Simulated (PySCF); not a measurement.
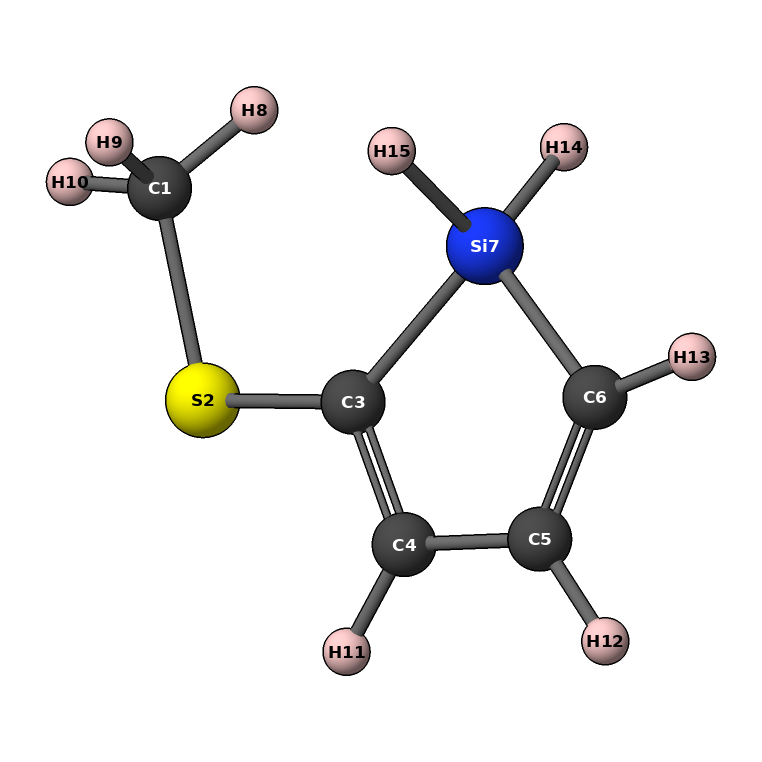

The questions are on isotropic NMR shieldings of the H atoms. Geometry: a frame of a GFN2-xTB molecular-dynamics simulation, not a minimum. Properties computed with GIAO PBE0/pcSseg-1 NMR shielding, non-relativistic, gas phase (PySCF 2.14.0).

Which H atom is the most shielded (lowest chemical shift)?

Answer. H8 (30.14 ppm).

Which H atom is the least shielded (highest chemical shift)?

Answer. H12 (24.03 ppm).

How wide is the range of H shifts?

Answer. 6.11 ppm.

Give the isotropic NMR shieldings of the H atoms atom by atom.

```tsv
atom	σ (ppm)
H8	30.14
H9	29.01
H10	29.45
H11	24.23
H12	24.03
H13	25.95
H14	26.91
H15	25.96
```

Cost: the PBE0/pcSseg-1 NMR shielding run behind this (15 atoms in its input) took 59 s of wall time on one thread (processor not recorded).
